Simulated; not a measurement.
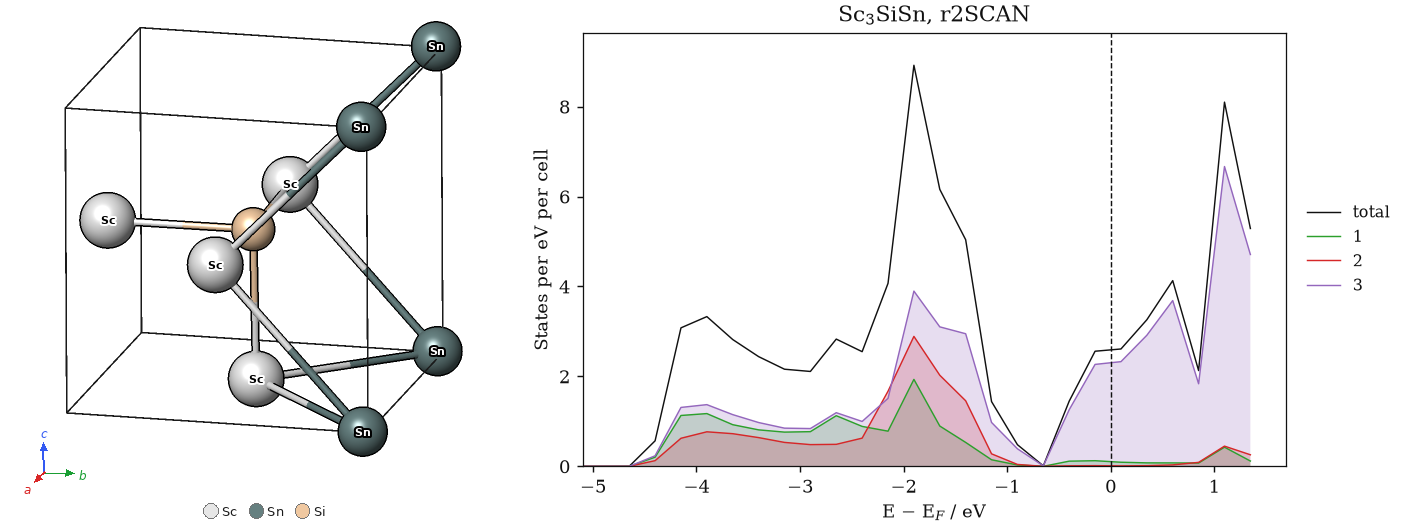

Density of states, beside the structure. Energies are counted from the Fermi level. The partial curves are projected on Löwdin-orthogonalised atomic shells.

System: Sc3SiSn, space group P1, 5 atoms in the cell; a = 4.71 Å, b = 4.61 Å, c = 4.83 Å, α = 91.08°, β = 89.80°, γ = 90.10°.

Level of theory: DFT with r2SCAN, PAW plane waves, no spin polarisation, 4×4×4 k mesh, 500 eV cutoff, Methfessel-Paxton smearing of 0.061 eV.

> Assign each number in the legend. The candidates: Sc, Si, Sn.

1 is Si; 2 is Sn; 3 is Sc.

> What is the density of states at the Fermi level?

It is a metal. The density of states at the Fermi level is about 2.6 per eV and cell (mean within 0.25 eV), or 0.52 per atom.

The structure was built from a prototype or by substitution, so it need not be a known phase. The atoms aren't at rest in this cell (largest force 2.1 eV/Å), so the relaxed material can differ. The cell is at 14 GPa in this functional.

The run behind this (5 atoms in its input) took 87 s on one thread (processor not recorded). The program was a development build.
